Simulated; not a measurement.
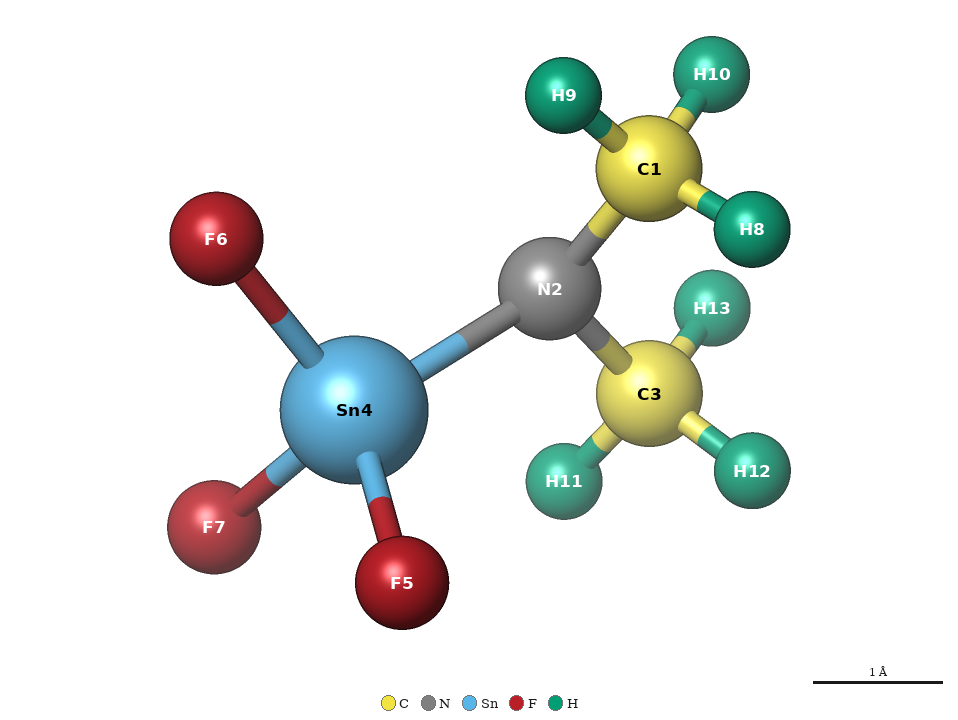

Orthographic view. Distant atoms are faded towards the background colour. Computed geometry: PBE-D4/def2-SVP optimisation. No frequency run is at hand to confirm it as a minimum.

Give the geometry as a Z-matrix, atoms in numerical order, with these reference atoms: 2 to 1; 3 to 2, 1; 4 to 2, 3, 1; 5 to 4, 2, 3; 6 to 4, 5, 2; 7 to 4, 6, 5; 8 to 1, 2, 3; 9 to 1, 8, 2; 10 to 1, 9, 8; 11 to 3, 2, 1; 12 to 3, 11, 2; 13 to 3, 11, 12.

```
C  
N    1   1.458
C    2   1.458   1   115.1
Sn   2   2.040   3   115.9   1  -139.8
F    4   1.952   2   120.5   3    69.3
F    4   1.942   5   104.8   2  -122.4
F    4   1.942   6   109.3   5   111.9
H    1   1.117   2   114.4   3   -56.6
H    1   1.109   8   108.6   2   123.6
H    1   1.114   9   107.2   8  -115.7
H    3   1.109   2   110.3   1   179.5
H    3   1.117  11   108.6   2   126.1
H    3   1.114  11   107.2  12   115.7
```

Time and hardware: the run behind this (13 atoms in its input) took 26 s on 2 threads of AMD EPYC 7R13. The command was `dft run in.yaml --threads 2 --pin off --events-out ev --progress --plain --max-ram 32768MiB --backend cpu`. The host was shared with other jobs. The program was a development build.
